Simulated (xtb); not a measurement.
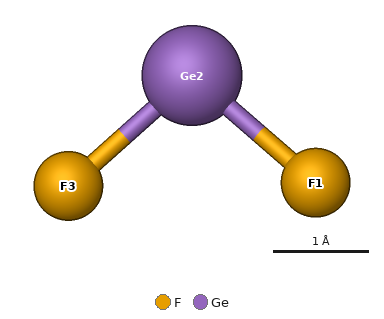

The starting structure (ball-and-stick view, seen on its broad side; atoms are numbered from 1 in the order of the input). Sticks mark near contacts.

# Geometry relaxation of GeF2 (part 1 of 2)

- system: GeF2
- method: GFN1-xTB, ALPB solvent octanol (xtb 6.7.1 later snapshot)

The geometry comes from this level: PBE0-D4/def2-TZVP.

Output
```
* xtb version 6.7.1
   ID    Z sym.   atoms
    1    9 f      1, 3
    2   32 ge     2

           -------------------------------------------------
          |                Calculation Setup                |
           -------------------------------------------------

          program call               : xtb coord --alpb octanol --gfn 1 --ohess tight -I input.inp
          coordinate file            : coord
          omp threads                :                     1

           -------------------------------------------------
          |                 G F N 1 - x T B                 |
           -------------------------------------------------

      * Hamiltonian:
        H0-scaling (s, p, d)           1.850000    2.250000    2.000000
        zeta-weighting                 0.000000
      * Dispersion:
        s8                             2.400000
        a1                             0.630000
        a2                             5.000000
        s9                             0.000000
      * Repulsion:
        kExp                           1.500000
        rExp                           1.000000
      * Coulomb:
        alpha                          2.000000
        third order                    atomic
        anisotropic                    false
      * Halogen bond correction:
        rad-scale                      1.300000
        damping                        0.440000

      * Solvation model:               ALPB
        Solvent                        octanol
        Parameter file                 internal GFN1-xTB/ALPB
        Dielectric constant                9.8629E+00
        Reference state                gsolv [1 M gas/solution]
        Free energy shift                  3.1830E-03 Eh       1.9974E+00 kcal/mol
        Temperature                        2.9815E+02 K
        Density                            8.3000E-01 kg/L
        Solvent mass                       1.3023E+02 g/mol
        Interaction kernel             P16
        Born radius scaling (c1)           1.8901E+00
        Born radii integrator          GBOBC
        Born offset                        0.0000E+00 a0       0.0000E+00 AA
        H-bond correction              true
        Ion screening                  false
        Surface tension                    1.0000E-05 Eh       1.5569E+01 dyn/cm
        Grid points                               230 per atom

          ...................................................
          :                      SETUP                      :
          :.................................................:
          :  # basis functions                  18          :
          :  # atomic orbitals                  17          :
          :  # shells                            7          :
          :  # electrons                        18          :
          :  # halogen bonds                     0          :
          :  max. iterations                   250          :
          :  Hamiltonian                  GFN1-xTB          :
          :  restarted?                      false          :
          :  GBSA solvation                   true          :
          :  PC potential                    false          :
          :  electronic temp.          300.0000000     K    :
          :  accuracy                    1.0000000          :
          :  -> integral cutoff          0.2500000E+02      :
          :  -> integral neglect         0.1000000E-07      :
          :  -> SCF convergence          0.1000000E-05 Eh   :
          :  -> wf. convergence          0.2000000E-04 e    :
          :  Broyden damping             0.4000000          :
          :  net charge                          0          :
          :  unpaired electrons                  0          :
          ...................................................

 iter      E             dE          RMSdq      gap      omega  full diag
   1    -11.9706975 -0.119707E+02  0.608E+00    4.38       0.0  T
   2    -11.9840079 -0.133104E-01  0.285E+00    3.73       1.0  T
   3    -11.9857123 -0.170441E-02  0.652E-01    3.19       1.0  T
   4    -11.9859549 -0.242605E-03  0.513E-01    3.30       1.0  T
   5    -11.9864448 -0.489873E-03  0.644E-02    3.30       1.0  T
   6    -11.9864555 -0.107241E-04  0.250E-03    3.29      23.1  T
   7    -11.9864555 -0.137650E-07  0.951E-04    3.29      60.7  T
   8    -11.9864555 -0.184272E-08  0.628E-06    3.29    9198.2  T
   9    -11.9864555 -0.408562E-13  0.131E-07    3.29  100000.0  T

   *** convergence criteria satisfied after 9 iterations ***

         #    Occupation            Energy/Eh            Energy/eV
      -------------------------------------------------------------
         1        2.0000           -0.7985175             -21.7288
       ...           ...                  ...                  ...
         3        2.0000           -0.5796120             -15.7720
         4        2.0000           -0.5254550             -14.2984
         5        2.0000           -0.5213136             -14.1857
         6        2.0000           -0.5210323             -14.1780
         7        2.0000           -0.5093609             -13.8604
         8        2.0000           -0.5011228             -13.6362
         9        2.0000           -0.4380677             -11.9204 (HOMO)
        10                         -0.3172424              -8.6326 (LUMO)
        11                         -0.1935574              -5.2670
        12                         -0.1817632              -4.9460
        13                         -0.1493630              -4.0644
        14                         -0.1475613              -4.0153
       ...                                ...                  ...
        17                         -0.0052836              -0.1438
      -------------------------------------------------------------
                  HL-Gap            0.1208252 Eh            3.2878 eV
             Fermi-level           -0.3776550 Eh          -10.2765 eV

 SCC (total)                   0 d,  0 h,  0 min,  0.002 sec
 SCC setup                      ...        0 min,  0.000 sec (  7.067%)
 Dispersion                     ...        0 min,  0.000 sec (  0.691%)
 classical contributions        ...        0 min,  0.000 sec (  0.180%)
 integral evaluation            ...        0 min,  0.000 sec ( 22.842%)
 iterations                     ...        0 min,  0.001 sec ( 42.603%)
 molecular gradient             ...        0 min,  0.000 sec ( 23.563%)
 printout                       ...        0 min,  0.000 sec (  2.549%)

         :::::::::::::::::::::::::::::::::::::::::::::::::::::
         ::                     SUMMARY                     ::
         :::::::::::::::::::::::::::::::::::::::::::::::::::::
         :: total energy             -11.980542881392 Eh    ::
         :: w/o Gsasa/hb/shift       -11.980415010293 Eh    ::
         :: gradient norm              0.014792478240 Eh/a0 ::
         :: HOMO-LUMO gap              3.287822103432 eV    ::
         ::.................................................::
         :: SCC energy               -11.986455529874 Eh    ::
         :: -> electrostatic           0.060279958366 Eh    ::
         :: -> Gsolv                  -0.004423843161 Eh    ::
         ::    -> Gelec               -0.004295972061 Eh    ::
         ::    -> Gsasa               -0.002661864093 Eh    ::
         ::    -> Ghb                 -0.000649014550 Eh    ::
         ::    -> Gshift               0.003183007543 Eh    ::
         :: repulsion energy           0.006286029940 Eh    ::
         :: dispersion energy         -0.000373381458 Eh    ::
         :: halogen bond corr.         0.000000000000 Eh    ::
         :: add. restraining           0.000000000000 Eh    ::
         :: total charge              -0.000000000000 e     ::
         :::::::::::::::::::::::::::::::::::::::::::::::::::::

      -----------------------------------------------------------
     |                   =====================                   |
     |                        A N C O P T                        |
     |                   =====================                   |
     |               Approximate Normal Coordinate               |
     |                Rational Function Optimizer                |
      -----------------------------------------------------------

          ...................................................
          :                      SETUP                      :
          :.................................................:
          :   optimization level             tight          :
          :   max. optcycles                   200          :
          :   ANC micro-cycles                  20          :
          :   degrees of freedom                 3          :
          :.................................................:
          :   RF solver                   davidson          :
          :   write xtbopt.log                true          :
          :   linear?                        false          :
          :   energy convergence         0.1000000E-05 Eh   :
          :   grad. convergence          0.8000000E-03 Eh/α :
          :   maximum RF displ.          1.0000000          :
          :   Hlow (freq-cutoff)         0.1000000E-01      :
          :   Hmax (freq-cutoff)         5.0000000          :
          :   S6 in model hess.         20.0000000          :
          ...................................................

generating ANC from exact Hessian ...
Using Lindh-Hessian (1995)
 Shifting diagonal of input Hessian by    0.0000000000000000
 Lowest  eigenvalues of input Hessian
    0.000000    0.000000    0.000000    0.000000    0.000000    0.000000
    0.060670    0.930959    1.031823
 Highest eigenvalues
    0.000000    0.000000    0.000000    0.060670    0.930959    1.031823

........................................................................
.............................. CYCLE    1 ..............................
........................................................................

 iter      E             dE          RMSdq      gap      omega  full diag
   1    -11.9864555 -0.119865E+02  0.524E-11    3.29       0.0  T
   2    -11.9864555  0.355271E-14  0.227E-11    3.29  100000.0  T
   3    -11.9864555  0.532907E-14  0.103E-11    3.29  100000.0  T
     SCC iter.                  ...        0 min,  0.000 sec
     gradient                   ...        0 min,  0.000 sec
 * total energy  :   -11.9805429 Eh     change        0.7105427E-14 Eh
   gradient norm :     0.0147925 Eh/α   predicted     0.0000000E+00 (-100.00%)
   displ. norm   :     0.1346899 α      lambda       -0.1273834E-02
   maximum displ.:     0.1340482 α      in ANC's #1, #2, #3, ...

........................................................................
.............................. CYCLE    2 ..............................
........................................................................

 iter      E             dE          RMSdq      gap      omega  full diag
   1    -11.9869313 -0.119869E+02  0.800E-02    3.34       0.0  T
   2    -11.9869354 -0.408548E-05  0.250E-02    3.33       2.3  T
   3    -11.9869358 -0.418486E-06  0.975E-03    3.32       5.9  T
   4    -11.9869360 -0.210169E-06  0.421E-03    3.32      13.7  T
   5    -11.9869360 -0.146713E-07  0.232E-05    3.32    2490.0  T
   6    -11.9869360 -0.907718E-12  0.213E-07    3.32  100000.0  T
     SCC iter.                  ...        0 min,  0.000 sec
     gradient                   ...        0 min,  0.000 sec
 * total energy  :   -11.9813448 Eh     change       -0.8019470E-03 Eh
   gradient norm :     0.0052980 Eh/α   predicted    -0.6484694E-03 ( -19.14%)
   displ. norm   :     0.0386764 α      lambda       -0.1023745E-03
   maximum displ.:     0.0380143 α      in ANC's #1, #2, #3, ...

........................................................................
.............................. CYCLE    3 ..............................
........................................................................

 iter      E             dE          RMSdq      gap      omega  full diag
   1    -11.9867761 -0.119868E+02  0.464E-02    3.34       0.0  T
   2    -11.9867775 -0.141388E-05  0.134E-02    3.33       4.3  T
   3    -11.9867776 -0.130782E-06  0.725E-03    3.33       8.0  T
   4    -11.9867778 -0.155486E-06  0.244E-03    3.33      23.7  T
   5    -11.9867778 -0.421968E-08  0.854E-06    3.33    6757.2  T
   6    -11.9867778 -0.110134E-12  0.114E-07    3.33  100000.0  T
     SCC iter.                  ...        0 min,  0.000 sec
     gradient                   ...        0 min,  0.000 sec
 * total energy  :   -11.9813952 Eh     change       -0.5041099E-04 Eh
   gradient norm :     0.0020671 Eh/α   predicted    -0.5126296E-04 (   1.69%)
   displ. norm   :     0.0050995 α      lambda       -0.7032017E-05
   maximum displ.:     0.0044314 α      in ANC's #1, #2, #3, ...

........................................................................
.............................. CYCLE    4 ..............................
........................................................................

 iter      E             dE          RMSdq      gap      omega  full diag
   1    -11.9867146 -0.119867E+02  0.128E-02    3.33       0.0  T
   2    -11.9867148 -0.113210E-06  0.366E-03    3.33      15.8  T
   3    -11.9867148 -0.122096E-07  0.221E-03    3.32      26.2  T
   4    -11.9867148 -0.156458E-07  0.757E-04    3.32      76.3  T
   5    -11.9867148 -0.583578E-09  0.697E-07    3.32   82848.3  T
   6    -11.9867148  0.710543E-14  0.252E-08    3.32  100000.0  T
     SCC iter.                  ...        0 min,  0.000 sec
     gradient                   ...        0 min,  0.000 sec
 * total energy  :   -11.9814012 Eh     change       -0.5912058E-05 Eh
   gradient norm :     0.0014632 Eh/α   predicted    -0.3516868E-05 ( -40.51%)
   displ. norm   :     0.0145766 α      lambda       -0.1057161E-04
   maximum displ.:     0.0115347 α      in ANC's #1, #2, #3, ...

........................................................................
.............................. CYCLE    5 ..............................
........................................................................

 iter      E             dE          RMSdq      gap      omega  full diag
   1    -11.9864787 -0.119865E+02  0.461E-02    3.33       0.0  T
   2    -11.9864802 -0.147220E-05  0.131E-02    3.32       4.4  T
   3    -11.9864804 -0.157402E-06  0.802E-03    3.32       7.2  T
   4    -11.9864806 -0.206658E-06  0.270E-03    3.31      21.4  T
   5    -11.9864806 -0.722435E-08  0.936E-06    3.31    6167.4  T
   6    -11.9864806 -0.145661E-12  0.123E-07    3.31  100000.0  T
     SCC iter.                  ...        0 min,  0.000 sec
     gradient                   ...        0 min,  0.000 sec
 * total energy  :   -11.9814053 Eh     change       -0.4142888E-05 Eh
   gradient norm :     0.0006887 Eh/α   predicted    -0.5284748E-05 (  27.56%)
   displ. norm   :     0.0046444 α      lambda       -0.1582896E-05
   maximum displ.:     0.0036654 α      in ANC's #1, #2, #3, ...

........................................................................
.............................. CYCLE    6 ..............................
........................................................................

 iter      E             dE          RMSdq      gap      omega  full diag
   1    -11.9865568 -0.119866E+02  0.148E-02    3.31       0.0  T
   2    -11.9865570 -0.151634E-06  0.420E-03    3.32      13.7  T
   3    -11.9865570 -0.163419E-07  0.258E-03    3.32      22.4  T
   4    -11.9865570 -0.213216E-07  0.860E-04    3.32      67.1  T
   5    -11.9865570 -0.729168E-09  0.105E-06    3.32   54913.7  T
   6    -11.9865570  0.000000E+00  0.171E-08    3.32  100000.0  T
     SCC iter.                  ...        0 min,  0.000 sec
     gradient                   ...        0 min,  0.000 sec
 * total energy  :   -11.9814065 Eh     change       -0.1204477E-05 Eh
   gradient norm :     0.0000067 Eh/α   predicted    -0.7933684E-06 ( -34.13%)
   displ. norm   :     0.0000621 α      lambda        0.4322662E-09
   maximum displ.:     0.0000558 α      in ANC's #1, #2, #3, ...

........................................................................
.............................. CYCLE    7 ..............................
........................................................................

 iter      E             dE          RMSdq      gap      omega  full diag
   1    -11.9865577 -0.119866E+02  0.137E-04    3.32       0.0  T
   2    -11.9865577 -0.132321E-10  0.391E-05    3.32    1476.0  T
   3    -11.9865577 -0.144595E-11  0.241E-05    3.32    2396.4  T
     SCC iter.                  ...        0 min,  0.000 sec
     gradient                   ...        0 min,  0.000 sec
 * total energy  :   -11.9814065 Eh     change       -0.1351506E-09 Eh
   gradient norm :     0.0000011 Eh/α   predicted    -0.9362181E-10 ( -30.73%)
   displ. norm   :     0.0000083 α      lambda       -0.2282447E-08
   maximum displ.:     0.0000077 α      in ANC's #1, #2, #3, ...

   *** GEOMETRY OPTIMIZATION CONVERGED AFTER 7 ITERATIONS ***
```

Run time: the xtb run behind this (3 atoms in its input) took 0.05 s on one thread of Arm Neoverse V2. Command: `xtb coord --alpb octanol --gfn 1 --ohess tight -I input.inp | tee out.txt`. The host was shared with other jobs.
